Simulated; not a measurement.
**Geometry relaxation of CH10AsNSi (part 2 of 3)**

Continued. System: CH10AsNSi. Method: RKS PBE0-D4/def2-TZVP. The geometry is a transition state displaced along its imaginary mode. The reaction was set up to form Si1–As7 and C2–H6 and to break Si1–C2 and H6–As7 (atoms counted from 1 in the order of the input); sticks are drawn by distance alone.

Geometry of the input (Å):
```
Si -0.0820  0.4840  -0.6546
C  0.1513  -1.2772  0.7781
H  1.4410  0.5528  -0.6364
H  -1.5833  0.3034  -0.4427
N  -0.1536  0.0820  -2.3224
H  0.0764  -0.2400  0.9023
As -0.0815  2.0691  1.3584
H  1.1235  -1.4967  1.2072
H  0.1235  -1.7979  -0.2286
H  -0.7077  -1.6439  1.3328
H  -1.0173  -0.0603  -2.8320
H  0.6508  0.0874  -2.9367
H  1.1340  1.5622  2.1602
H  -1.0750  1.3752  2.3143
```

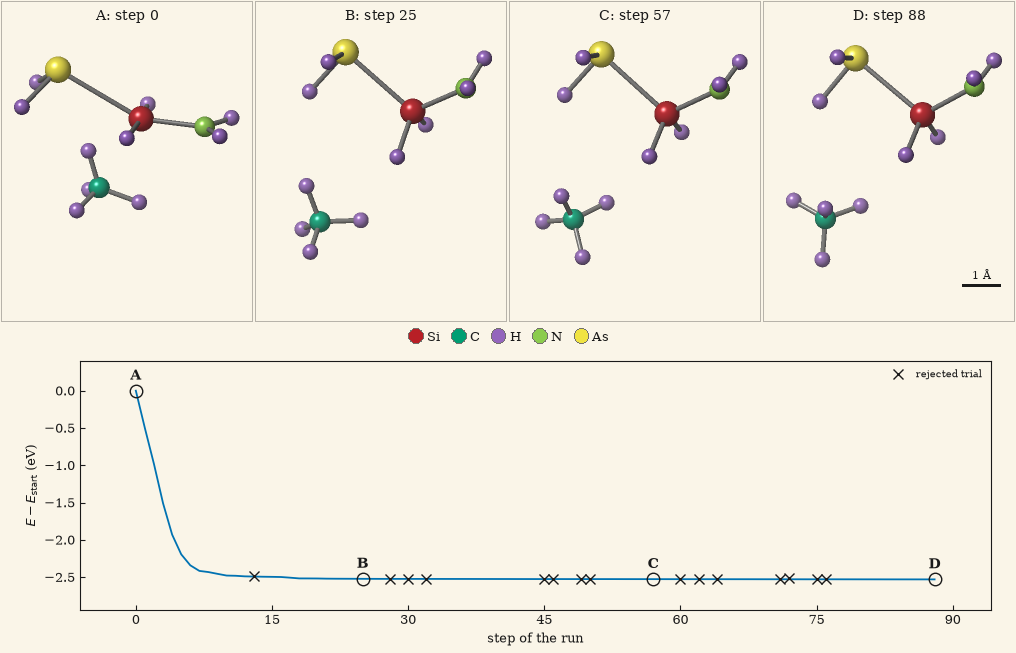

**Figure 1.** Frames of the relaxation (ball-and-stick view, seen at a tilt) above the curves, on which the letters mark them (the first geometry is step 0 here and step 1 in the log).

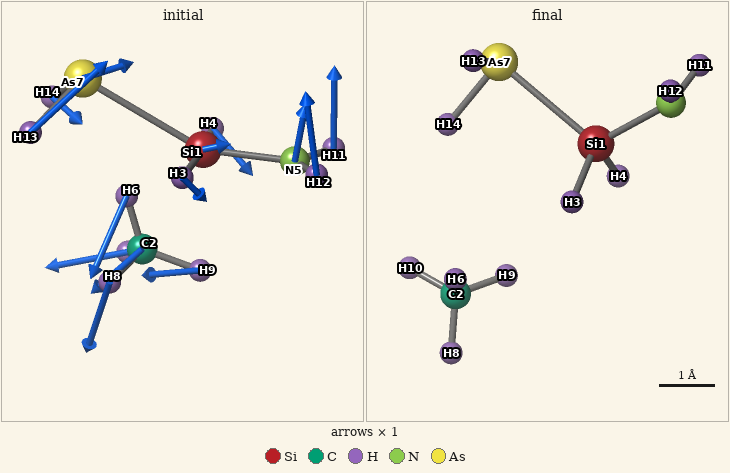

**Figure 2.** Before (left) and after (right) the relaxation, at one scale (ball-and-stick view, seen at a tilt). The blue arrows give the displacements, at true length. The atom that moves furthest after the best rigid fit is H13 (1.97 Å). Largest moves by element: H 1.97 Å, C 1.35 Å, N 1.21 Å, As 1.07 Å, Si 0.53 Å. Among the contacts that change: Si1–As7 2.562 → 2.377 Å, C2–H9 1.134 → 1.090 Å, C2–H6 1.047 → 1.090 Å, Si1–H4 1.527 → 1.487 Å. Among the angles that change: H3–Si1–H4 170.4° → 110.3°, N5–Si1–As7 155.2° → 114.2°, H3–Si1–As7 87.9° → 111.3°. Over 88 geometry steps the energy falls by 2.531 eV. Largest force component: 3.9 eV/Å at the start, 0.0027 eV/Å at the end. The line search rejected the trial steps at points 13, 28, 30, 32, 45, 46, 49, 50 and more (counted from 0) and went back. (Atoms are counted from 1 in the order of the input.)

```
mean field -71397.28139515 eV, -2623.8016964563 hartree, gradient 1.5e-5 eV, S^2 0.000000; 1 other end points of the search recorded, 0 dependent functions left out
the calculation of the forces begins
reference -71397.28143226 eV, -2623.8016978202 hartree; 35, 35 occupied and 172, 172 virtual orbitals, 1466 factors
Total energy: -71397.50328730 eV, -2623.8098508423 hartree
Atom 0 at    -0.142232     0.557379    -1.161983 Å, force     0.000976     0.001158     0.000085 eV/Å
Atom 1 at     0.233442    -2.095005     1.822301 Å, force    -0.000050     0.002068    -0.001949 eV/Å
Atom 2 at     1.207421    -0.003517    -0.897976 Å, force    -0.000184     0.000174     0.000218 eV/Å
Atom 3 at    -1.152802    -0.532467    -1.209292 Å, force    -0.001058    -0.001732    -0.000169 eV/Å
Atom 4 at    -0.076169     1.304612    -2.709606 Å, force     0.002074     0.000093    -0.000463 eV/Å
Atom 5 at     1.075785    -1.456176     1.558067 Å, force     0.000142    -0.001715     0.002709 eV/Å
Atom 6 at    -0.835781     2.005018     0.591382 Å, force    -0.002608    -0.001077     0.001464 eV/Å
Atom 7 at     0.587364    -3.111838     1.990739 Å, force    -0.000919     0.002089    -0.000453 eV/Å
Atom 8 at    -0.491783    -2.094187     1.008704 Å, force    -0.001245    -0.001871     0.001607 eV/Å
Atom 9 at    -0.238119    -1.718900     2.729947 Å, force     0.001081    -0.000616    -0.001237 eV/Å
Atom 10 at    -0.915531     1.666670    -3.133283 Å, force    -0.001177     0.000014     0.000923 eV/Å
Atom 11 at     0.719443     1.874310    -2.948760 Å, force     0.000365     0.000715    -0.001563 eV/Å
Atom 12 at     0.543929     2.640005     0.704080 Å, force     0.001126     0.001138    -0.000563 eV/Å
Atom 13 at    -0.514968     0.964295     1.655679 Å, force     0.001477    -0.000439    -0.000608 eV/Å
Dipole moment:     0.080669     0.140286    -0.208000 e Å
```

## Trajectory as extended XYZ (Å, eV, eV/Å), 16 of the 89 frames kept, from step=1 to step=89
```
14
Properties=species:S:1:pos:R:3:forces:R:3 step=1 energy=-71394.97274
Si   -0.0820    0.4840   -0.6546   -0.1157   0.7666  -0.3492
C     0.1513   -1.2772    0.7781    0.1962  -3.8562  -1.2874
H     1.4410    0.5528   -0.6364   -0.3450  -0.2539  -0.0120
H    -1.5833    0.3034   -0.4427    0.4092  -0.1878  -0.0691
N    -0.1536    0.0820   -2.3224   -0.0698   0.2815  -0.2088
H     0.0764   -0.2400    0.9023   -0.1205   2.1321   0.8405
As   -0.0815    2.0691    1.3584   -0.0658   0.6058   0.0279
H     1.1235   -1.4967    1.2072    0.0234  -0.1974   0.2679
H     0.1235   -1.7979   -0.2286    0.0021   0.8452   0.9643
H    -0.7077   -1.6439    1.3328    0.0748  -0.1753   0.2443
H    -1.0173   -0.0603   -2.8320    0.1009   0.0805   0.1915
H     0.6508    0.0874   -2.9367   -0.0611   0.0501   0.1832
H     1.1340    1.5622    2.1602   -0.1849  -0.0654  -0.3759
H    -1.0750    1.3752    2.3143    0.1560  -0.0259  -0.4171
14
Properties=species:S:1:pos:R:3:forces:R:3 step=7 energy=-71397.31455
Si   -0.1112    0.7045   -0.8310    0.0509  -0.6087  -0.0680
C     0.2434   -1.9416    1.3812   -0.0054  -0.0364  -0.0624
H     1.1830   -0.0283   -0.6603   -0.0855   0.2223   0.0622
H    -1.2421   -0.2226   -0.5105    0.0543   0.2391   0.0625
N    -0.2423    1.0327   -2.5075   -0.0203   0.1385  -0.1346
H     0.1628   -0.8709    1.5639    0.0067  -0.0040   0.1031
As   -0.1619    2.5483    0.6917   -0.0183   0.0044  -0.1776
H     1.2000   -2.3034    1.7541    0.0138  -0.0253   0.0423
H     0.1823   -2.1138    0.3071    0.0105  -0.0712   0.0666
H    -0.5747   -2.4586    1.8800   -0.0006  -0.0251   0.0427
H    -1.0972    0.8389   -3.0024    0.0529   0.0978   0.0151
H     0.5639    0.9675   -3.1065   -0.0611   0.0895   0.0179
H     1.0516    2.0191    1.4468   -0.0850  -0.0203   0.0169
H    -1.1576    1.8286    1.5934    0.0871  -0.0005   0.0133
14
Properties=species:S:1:pos:R:3:forces:R:3 step=13 energy=-71397.46250
Si   -0.1694    0.5972   -1.1180   -0.0399  -0.0032   0.0299
C     0.2742   -2.0326    1.7537    0.0113  -0.0240   0.0181
H     1.0797   -0.1870   -0.9478    0.0002   0.0094  -0.0010
H    -1.3690   -0.2581   -0.9293   -0.0005  -0.0096   0.0011
N    -0.2065    1.1539   -2.7446    0.0419   0.0218  -0.0165
H     0.1928   -0.9503    1.8503    0.0031   0.0114  -0.0071
As   -0.2785    2.3161    0.5420    0.0032  -0.0566   0.0388
H     1.2678   -2.3505    2.0702   -0.0129   0.0054   0.0005
H     0.1169   -2.3206    0.7148   -0.0081   0.0081  -0.0004
H    -0.4783   -2.5092    2.3815    0.0044  -0.0037  -0.0020
H    -1.0637    1.5247   -3.1231    0.0007   0.0105   0.0110
H     0.5881    1.6486   -3.1187   -0.0078  -0.0117  -0.0147
H     1.0707    1.9520    1.1486   -0.0226   0.0225  -0.0269
H    -1.0248    1.4161    1.5204    0.0271   0.0197  -0.0308
14
Properties=species:S:1:pos:R:3:forces:R:3 step=19 energy=-71397.49015
Si   -0.2662    0.6060   -1.1263   -0.0183  -0.0072   0.0154
C     0.2762   -2.1138    1.8054    0.0026  -0.0088  -0.0006
H     0.9456   -0.2172   -0.8848    0.0021   0.0090   0.0014
H    -1.4921   -0.2301   -1.0270    0.0024  -0.0036   0.0000
N    -0.1480    1.2011   -2.7346    0.0226   0.0166  -0.0135
H     0.2346   -1.0354    1.9571    0.0030  -0.0026  -0.0019
As   -0.5298    2.2833    0.5426    0.0038   0.0018  -0.0102
H     1.2786   -2.4727    2.0379   -0.0021   0.0007  -0.0052
H     0.0398   -2.3442    0.7668   -0.0008   0.0027   0.0105
H    -0.4454   -2.6010    2.4603   -0.0047  -0.0020   0.0020
H    -0.9166    1.7054   -3.1471    0.0005   0.0030   0.0073
H     0.7334    1.5557   -3.0700   -0.0060  -0.0063   0.0036
H     0.9682    2.4269    0.7808   -0.0258  -0.0103  -0.0105
H    -0.6783    1.2363    1.6389    0.0208   0.0070   0.0019
14
Properties=species:S:1:pos:R:3:forces:R:3 step=24 energy=-71397.49467
Si   -0.2681    0.6051   -1.1166   -0.0352  -0.0069  -0.0305
C     0.2554   -2.1717    1.8222    0.0007  -0.0097  -0.0104
H     0.9655   -0.1733   -0.8475    0.0249  -0.0099   0.0105
H    -1.4616   -0.2823   -1.0533    0.0197   0.0088   0.0072
N    -0.1230    1.2192   -2.7169   -0.0276  -0.0142   0.0314
H     0.2680   -1.0953    1.9930    0.0025  -0.0037  -0.0008
As   -0.6296    2.2788    0.5334    0.0613  -0.0209   0.0338
H     1.2601   -2.5714    1.9620   -0.0231   0.0053  -0.0033
H    -0.0773   -2.3737    0.8038    0.0048   0.0038   0.0214
H    -0.4274   -2.6435    2.5289    0.0117   0.0034  -0.0083
H    -0.8831    1.7336   -3.1317    0.0015   0.0068  -0.0187
H     0.7656    1.5630   -3.0420    0.0100   0.0097   0.0107
H     0.8524    2.6362    0.5890   -0.0458  -0.0038   0.0038
H    -0.4968    1.2755    1.6759   -0.0053   0.0314  -0.0468
14
Properties=species:S:1:pos:R:3:forces:R:3 step=30 energy=-71397.49665
Si   -0.2255    0.5990   -1.1064   -0.0013  -0.0078   0.0088
C     0.2299   -2.1734    1.8118   -0.0004  -0.0004   0.0014
H     1.0472   -0.1172   -0.8364   -0.0033   0.0037   0.0019
H    -1.3739   -0.3427   -1.0249    0.0030   0.0007  -0.0001
N    -0.1209    1.2043   -2.7123    0.0257   0.0038  -0.0095
H     0.3318   -1.1033    1.9916    0.0011  -0.0030  -0.0029
As   -0.6521    2.2698    0.5305    0.0021  -0.0031  -0.0012
H     1.2116   -2.6436    1.8645   -0.0041   0.0002  -0.0014
H    -0.1982   -2.3372    0.8232   -0.0003   0.0038   0.0015
H    -0.4238   -2.6079    2.5677    0.0025   0.0003  -0.0005
H    -0.9092    1.6703   -3.1316   -0.0108   0.0043  -0.0086
H     0.7454    1.6079   -3.0317   -0.0145  -0.0054   0.0056
H     0.8098    2.6939    0.5797   -0.0007   0.0016   0.0019
H    -0.4721    1.2803    1.6743    0.0011   0.0012   0.0031
14
Properties=species:S:1:pos:R:3:forces:R:3 step=36 energy=-71397.49734
Si   -0.2036    0.5911   -1.0949    0.0055   0.0079  -0.0129
C     0.2175   -2.1672    1.7986    0.0196   0.0001  -0.0201
H     1.0849   -0.0906   -0.8125   -0.0008  -0.0021   0.0000
H    -1.3292   -0.3777   -1.0194    0.0008   0.0018   0.0027
N    -0.1077    1.1898   -2.7049   -0.0196   0.0146  -0.0063
H     0.4017   -1.1088    1.9879   -0.0044  -0.0336  -0.0125
As   -0.6754    2.2578    0.5347    0.0040  -0.0025   0.0080
H     1.1689   -2.7009    1.7737   -0.0495   0.0235   0.0024
H    -0.2892   -2.2836    0.8394    0.0217   0.0095   0.0395
H    -0.4094   -2.5736    2.5924    0.0124   0.0006  -0.0089
H    -0.9155    1.6088   -3.1394    0.0336  -0.0152   0.0182
H     0.7394    1.6390   -3.0147   -0.0133  -0.0035   0.0017
H     0.7720    2.7317    0.5732   -0.0076  -0.0041  -0.0047
H    -0.4543    1.2845    1.6859   -0.0024   0.0029  -0.0070
14
Properties=species:S:1:pos:R:3:forces:R:3 step=42 energy=-71397.49818
Si   -0.1905    0.5776   -1.1028   -0.0298   0.0188  -0.0082
C     0.2206   -2.1523    1.8043    0.0036  -0.0031  -0.0027
H     1.1043   -0.0884   -0.8110   -0.0022   0.0071   0.0098
H    -1.3025   -0.4086   -1.0545    0.0063  -0.0070   0.0009
N    -0.0823    1.1988   -2.7024    0.0244  -0.0150  -0.0094
H     0.5568   -1.1272    1.9629   -0.0101  -0.0171  -0.0142
As   -0.7270    2.2236    0.5271    0.0269  -0.0226   0.0189
H     1.0863   -2.7946    1.6396   -0.0267   0.0120   0.0106
H    -0.4317   -2.1934    0.9313    0.0169   0.0127   0.0185
H    -0.3277   -2.4935    2.6826    0.0161  -0.0024  -0.0123
H    -0.8883    1.6108   -3.1438   -0.0160   0.0049  -0.0018
H     0.7623    1.6632   -2.9944    0.0066   0.0036  -0.0072
H     0.7072    2.7326    0.5863    0.0019   0.0124  -0.0126
H    -0.4875    1.2516    1.6749   -0.0179  -0.0043   0.0095
14
Properties=species:S:1:pos:R:3:forces:R:3 step=48 energy=-71397.49899
Si   -0.1853    0.5728   -1.1078   -0.0057  -0.0013   0.0037
C     0.2216   -2.1373    1.8032   -0.0022  -0.0001  -0.0012
H     1.1152   -0.0755   -0.8049    0.0085  -0.0044  -0.0030
H    -1.2830   -0.4301   -1.0654    0.0038   0.0054  -0.0080
N    -0.0727    1.1960   -2.7072   -0.0104  -0.0018   0.0099
H     0.6297   -1.1364    1.9416    0.0017   0.0003  -0.0010
As   -0.7433    2.2019    0.5313    0.0007   0.0021   0.0074
H     1.0326   -2.8318    1.5859   -0.0012  -0.0003  -0.0002
H    -0.4827   -2.1315    0.9715    0.0014   0.0009   0.0024
H    -0.2923   -2.4492    2.7121    0.0008   0.0002   0.0009
H    -0.8814    1.6088   -3.1443    0.0018  -0.0018  -0.0061
H     0.7685    1.6712   -2.9924    0.0040  -0.0001  -0.0006
H     0.6872    2.7203    0.6026   -0.0023  -0.0002  -0.0002
H    -0.5140    1.2208    1.6738   -0.0008   0.0011  -0.0040
14
Properties=species:S:1:pos:R:3:forces:R:3 step=54 energy=-71397.49940
Si   -0.1848    0.5715   -1.1202   -0.0197  -0.0037  -0.0123
C     0.2280   -2.1277    1.8159    0.0084   0.0029  -0.0049
H     1.1155   -0.0790   -0.8182    0.0001   0.0057   0.0051
H    -1.2808   -0.4338   -1.0998    0.0044  -0.0030  -0.0060
N    -0.0627    1.2133   -2.7114   -0.0036   0.0002   0.0035
H     0.7064   -1.1530    1.9165   -0.0108  -0.0209  -0.0048
As   -0.7640    2.1769    0.5351    0.0161  -0.0057  -0.0075
H     0.9802   -2.8755    1.5633   -0.0193   0.0152   0.0085
H    -0.5210   -2.0865    1.0246    0.0125   0.0028   0.0115
H    -0.2526   -2.3957    2.7569    0.0094   0.0020  -0.0114
H    -0.8701    1.6187   -3.1578    0.0082  -0.0027   0.0049
H     0.7784    1.6942   -2.9874   -0.0038  -0.0016   0.0015
H     0.6652    2.6971    0.6186   -0.0041   0.0059   0.0109
H    -0.5378    1.1797    1.6639    0.0024   0.0029   0.0010
14
Properties=species:S:1:pos:R:3:forces:R:3 step=60 energy=-71397.50021
Si   -0.1792    0.5553   -1.1241    0.0041  -0.0006  -0.0052
C     0.2339   -2.1028    1.8076    0.0146   0.0017   0.0191
H     1.1293   -0.0761   -0.8174   -0.0008   0.0005   0.0008
H    -1.2579   -0.4687   -1.1275    0.0019   0.0017  -0.0001
N    -0.0523    1.2182   -2.7063   -0.0070   0.0036   0.0038
H     0.8308   -1.1907    1.8261   -0.0104  -0.0163  -0.0005
As   -0.7948    2.1338    0.5440    0.0002  -0.0010   0.0000
H     0.8738   -2.9493    1.5587   -0.0087   0.0089   0.0061
H    -0.5503   -2.0099    1.0569   -0.0064   0.0022  -0.0070
H    -0.2183   -2.2621    2.7868    0.0106   0.0031  -0.0157
H    -0.8621    1.6213   -3.1503    0.0019  -0.0010  -0.0038
H     0.7831    1.7177   -2.9663   -0.0002  -0.0021   0.0018
H     0.6231    2.6809    0.6447   -0.0010   0.0000   0.0021
H    -0.5591    1.1325    1.6671    0.0013  -0.0006  -0.0015
14
Properties=species:S:1:pos:R:3:forces:R:3 step=66 energy=-71397.50071
Si   -0.1676    0.5557   -1.1357   -0.0126   0.0077  -0.0122
C     0.2321   -2.0997    1.8178    0.0047  -0.0004  -0.0065
H     1.1504   -0.0610   -0.8392   -0.0004   0.0037   0.0044
H    -1.2320   -0.4828   -1.1474    0.0021  -0.0029  -0.0003
N    -0.0545    1.2370   -2.7112    0.0029  -0.0016   0.0038
H     0.8808   -1.2251    1.7774    0.0002  -0.0035  -0.0005
As   -0.8059    2.1070    0.5493    0.0092  -0.0117  -0.0017
H     0.8166   -2.9946    1.6057   -0.0024   0.0028   0.0037
H    -0.5592   -2.0008    1.0751   -0.0016   0.0007  -0.0026
H    -0.2100   -2.1793    2.8104   -0.0008   0.0002   0.0063
H    -0.8710    1.6309   -3.1511    0.0025  -0.0002  -0.0008
H     0.7730    1.7511   -2.9675   -0.0024  -0.0007  -0.0018
H     0.6050    2.6701    0.6594   -0.0012   0.0020   0.0035
H    -0.5578    1.0916    1.6570   -0.0002   0.0038   0.0046
14
Properties=species:S:1:pos:R:3:forces:R:3 step=71 energy=-71397.50139
Si   -0.1618    0.5573   -1.1450   -0.0151  -0.0019  -0.0017
C     0.2355   -2.0975    1.8209    0.0354  -0.0177   0.0313
H     1.1641   -0.0454   -0.8555    0.0010   0.0035   0.0024
H    -1.2124   -0.4950   -1.1682    0.0024  -0.0046  -0.0034
N    -0.0579    1.2579   -2.7121    0.0032   0.0001  -0.0012
H     0.9530   -1.2845    1.7011   -0.0280  -0.0370   0.0086
As   -0.8200    2.0774    0.5603    0.0093  -0.0029  -0.0026
H     0.7476   -3.0543    1.7029   -0.0318   0.0586   0.0080
H    -0.5439   -2.0087    1.0642    0.0005  -0.0040   0.0022
H    -0.2138   -2.0445    2.8141    0.0233   0.0009  -0.0498
H    -0.8789    1.6436   -3.1504   -0.0017   0.0003   0.0006
H     0.7631    1.7843   -2.9644    0.0014   0.0008  -0.0005
H     0.5837    2.6570    0.6761   -0.0011   0.0047   0.0051
H    -0.5581    1.0526    1.6560    0.0014  -0.0007   0.0010
14
Properties=species:S:1:pos:R:3:forces:R:3 step=77 energy=-71397.50147 accepted=F
Si   -0.1585    0.5571   -1.1481    0.0028  -0.0167  -0.0167
C     0.2343   -2.0935    1.8217   -0.0042   0.0000   0.0019
H     1.1708   -0.0429   -0.8680    0.0064   0.0168   0.0057
H    -1.1975   -0.5032   -1.1775   -0.0350  -0.0294   0.0002
N    -0.0628    1.2682   -2.7106   -0.0030  -0.0064   0.0007
H     0.9738   -1.3076    1.6716    0.0029   0.0010  -0.0018
As   -0.8242    2.0577    0.5682   -0.0468   0.0194  -0.0226
H     0.7201   -3.0664    1.7528   -0.0004  -0.0018   0.0008
H    -0.5367   -2.0192    1.0549    0.0016  -0.0008   0.0000
H    -0.2203   -1.9823    2.8058   -0.0003   0.0020  -0.0006
H    -0.8843    1.6529   -3.1489   -0.0048  -0.0030   0.0104
H     0.7563    1.7983   -2.9580    0.0271   0.0227  -0.0197
H     0.5711    2.6488    0.6822    0.0548   0.0393   0.0012
H    -0.5421    1.0324    1.6540   -0.0012  -0.0430   0.0403
14
Properties=species:S:1:pos:R:3:forces:R:3 step=83 energy=-71397.50272
Si   -0.1435    0.5558   -1.1586   -0.0359  -0.0008  -0.0110
C     0.2325   -2.0922    1.8240   -0.0088  -0.0154   0.0465
H     1.2010   -0.0163   -0.8924   -0.0007   0.0065   0.0059
H    -1.1647   -0.5256   -1.2003    0.0133   0.0031  -0.0016
N    -0.0718    1.2949   -2.7101    0.0109   0.0058  -0.0050
H     1.0440   -1.4019    1.5919   -0.0155  -0.0170   0.0107
As   -0.8345    2.0186    0.5841    0.0377  -0.0175  -0.0022
H     0.6300   -3.1046    1.9128   -0.0180   0.0516  -0.0022
H    -0.5081   -2.0636    1.0243    0.0072  -0.0010   0.0149
H    -0.2368   -1.8011    2.7662    0.0345  -0.0178  -0.0697
H    -0.9082    1.6673   -3.1310    0.0047  -0.0011  -0.0003
H     0.7310    1.8517   -2.9566   -0.0114  -0.0080   0.0056
H     0.5527    2.6401    0.6945   -0.0163   0.0009   0.0080
H    -0.5236    0.9770    1.6514   -0.0019   0.0109   0.0005
14
Properties=species:S:1:pos:R:3:forces:R:3 step=89 energy=-71397.50325
Si   -0.1422    0.5574   -1.1620    0.0010   0.0012   0.0001
C     0.2334   -2.0950    1.8223   -0.0001   0.0021  -0.0019
H     1.2074   -0.0035   -0.8980   -0.0002   0.0002   0.0002
H    -1.1528   -0.5325   -1.2093   -0.0011  -0.0017  -0.0002
N    -0.0762    1.3046   -2.7096    0.0021   0.0001  -0.0005
H     1.0758   -1.4562    1.5581    0.0001  -0.0017   0.0027
As   -0.8358    2.0050    0.5914   -0.0026  -0.0011   0.0015
H     0.5874   -3.1118    1.9907   -0.0009   0.0021  -0.0005
H    -0.4918   -2.0942    1.0087   -0.0012  -0.0019   0.0016
H    -0.2381   -1.7189    2.7299    0.0011  -0.0006  -0.0012
H    -0.9155    1.6667   -3.1333   -0.0012   0.0000   0.0009
H     0.7194    1.8743   -2.9488    0.0004   0.0007  -0.0016
H     0.5439    2.6400    0.7041    0.0011   0.0011  -0.0006
H    -0.5150    0.9643    1.6557    0.0015  -0.0004  -0.0006
```

Time and hardware: the PBE0-D4/def2-TZVP run behind this (14 atoms in its input) took 3.7 min on 8 threads of Arm Neoverse V1. Command: `dft run in.yaml --threads 8 --pin off --events-out ev --progress --plain --max-ram 19148MiB`. The host was shared with other jobs. The program was a development build.
